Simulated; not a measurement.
# SnPbTeSe seen along its three axes

SnPbTeSe in the tetragonal space group P4/nmm, a = 4.384 Å and c = 12.378 Å. Cell and atoms were relaxed with PBEsol.

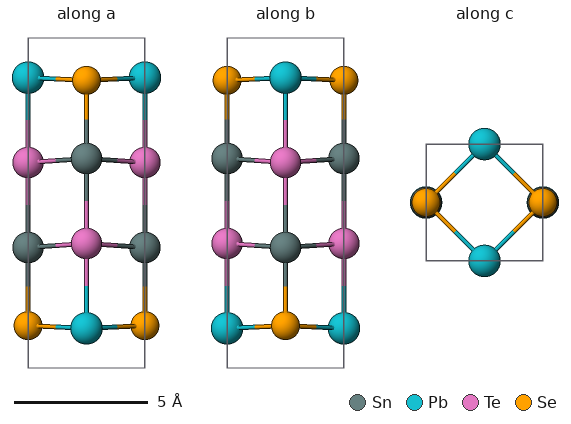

Down c the outline of the cell is a square, 4.38 Å on a side. The other two views show the cell's height c = 12.38 Å.

Atoms that lie behind one another merge in such a view: the 16 balls drawn show at 12 places down a, 12 places down b and 4 places down c.

The structure was constructed for the calculation and doesn't come from an experiment.

The run (cell relaxation, PBEsol, SnTePbSe, 8 atoms, k-mesh 8×8×4, cutoff 420 eV) took 21 s on 8 threads of Intel Xeon 6975P-C (Granite Rapids), shared host.
